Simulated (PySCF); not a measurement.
**CH$_{7}$FGe$_{3}$O: density, localisation and related maps**

```xyz
13

F     0.4604    0.2692   -2.3273
Ge    0.4597    0.3272   -0.4892
Ge    2.7400   -0.4686    0.0023
O    -0.5908   -1.0954    0.0505
C    -1.8748   -0.6582    0.3762
Ge   -1.7370    1.3607    0.1934
H     2.9776   -0.5745    1.4887
H     3.8267    0.4437   -0.5115
H     3.0156   -1.8284   -0.5734
H    -2.6159   -1.0781   -0.3130
H    -2.1339   -0.9720    1.3940
H    -1.8640    2.1952    1.4853
H    -2.6679    2.0798   -0.7938
```

Geometry: GFN2-xTB.

Level of theory: wB97X-D/def2-SVPD, SCF density, gas phase (PySCF 2.14.0).

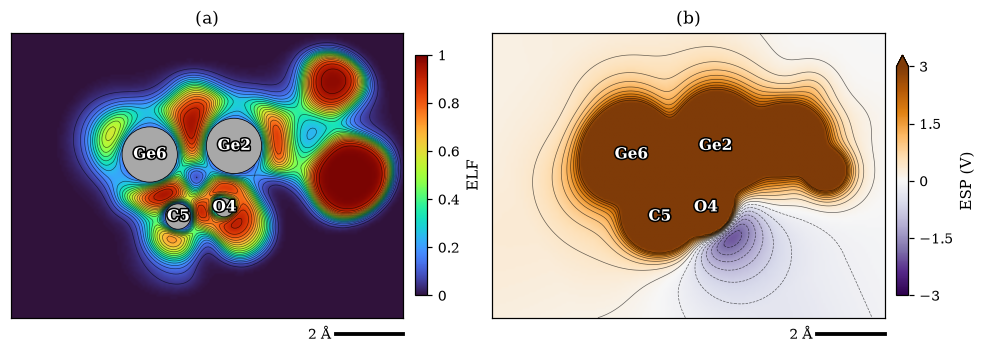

Figure 1. (a) ELF; (b) electrostatic potential on the plane of atoms Ge2, O4 and C5. Grey discs cover the atomic cores in the ELF map.

Question: Interpret the plot.

Answer: The plane passes through Ge, O and C nuclei.
C–O (1.39 Å): the ELF peaks at about 0.90 between the atoms, as expected for a shared but strongly polarised pair.
Ge–O (1.85 Å): the ELF peaks at about 0.85 in the valence shell of O, 0.6 Å from its nucleus, and is about 0.35 at the midpoint.
C–Ge (2.03 Å): the ELF peaks at about 0.95 in the valence shell of C, 0.8 Å from its nucleus, and is about 0.75 at the midpoint.
Ge–Ge (2.52 Å): the ELF peaks at about 0.75 between the atoms; a shared electron pair.
The ELF also peaks beside O4, away from the bonds: lone-pair regions.
In this plane, outside the dense part of the molecule, the potential is most negative (−2.0 V) near O4.

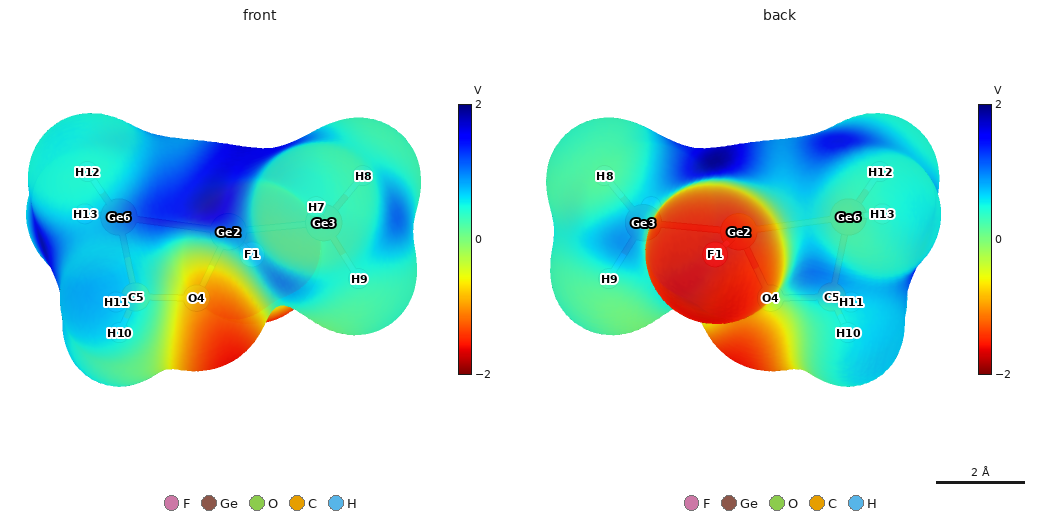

Figure 2. The electrostatic potential painted on the density surface at 0.002 e/bohr³, seen from the front and from behind; red is negative and blue positive.

Question: Where is the surface potential most negative and most positive?

Answer: The most negative region (about −1.7 V) lies over F1, the most positive (about +1.8 V) over Ge2 and Ge6.

Question: What dipole moment does the calculation give?

Answer: Its dipole moment is 3.19 D.

The TDDFT wB97X-D/def2-SVPD run behind this (13 atoms in its input) took 2.2 min (wall time) on one thread of Intel Xeon at 2.7 GHz, with a peak memory of 1.1 GiB. The host was shared, so the time is rough.
